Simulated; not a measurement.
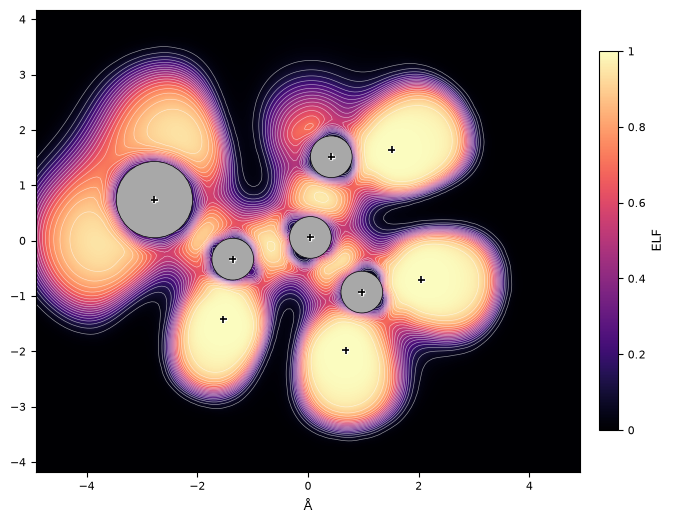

The electron localisation function on a plane through atoms (crosses mark nuclei in the plane; grey discs cover the cores).

The calculation used an electronic-structure code, isolated molecule in a Gaussian basis; Kohn-Sham density functional theory, functional PBE0.

Candidates:
A. C$_{4}$H$_{6}$Se (SMILES C=C(C)C=[Se])
B. C$_{4}$H$_{4}$FNSi (SMILES N#CCC#C[SiH2]F)
C. C$_{3}$H$_{6}$OS (SMILES CC(=O)CS)

> Which system is this?

Candidate A: C$_{4}$H$_{6}$Se on the plane of atoms C2, C4 and Se5, which holds C, Se and H. C–C (1.36 Å): the ELF peaks at about 0.95 between the atoms; a covalent bond. C–Se (1.78 Å): the ELF peaks at about 0.90 between the atoms, as expected for a covalent bond.

Run times: 3 timed runs behind this (inputs of 11 atoms) took 7.5 to 11 s of wall time each, on 2 threads of Intel Xeon at 2.7 GHz. The hosts were shared, so the times are rough. The program was a development build.
